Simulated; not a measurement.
# The band structure of Bi₂Te₃ quintuple layer bilayer

Bi₂Te₃ quintuple layer bilayer, a = 4.353 Å in the plane. The bands below were taken from a PBE calculation by the program (a plane-wave cutoff of 420 eV and 12 × 12 × 1 k-points). Zero is the top of the valence band.

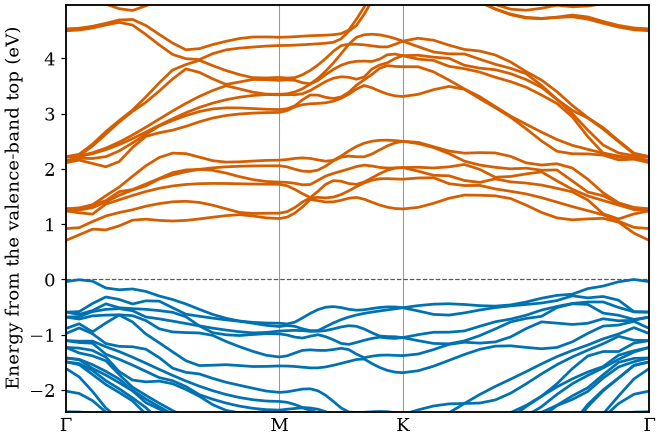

Along this path the valence-band top lies between Γ and K (about 6 % of the way from Γ) and the conduction-band bottom at Γ. That makes an indirect gap of 0.71 eV. Vertical transitions start at 0.74 eV, at Γ. Another maximum, between Γ and M (about 6 % of the way from Γ), lies only 5 meV lower. Spin–orbit coupling is left out.

| point | highest filled (eV) | lowest empty (eV) | difference (eV) |
| --- | --- | --- | --- |
| Γ | −0.04 | 0.71 | 0.74 |
| M | −0.79 | 1.10 | 1.89 |
| K | −0.51 | 1.28 | 1.79 |

The run (SCF, bands and DOS, PBE-D3(BJ), Bi2Te3, 10 atoms, k-mesh 12×12×1, cutoff 420 eV) took 57 s on 8 threads of Arm Neoverse V2, shared host.
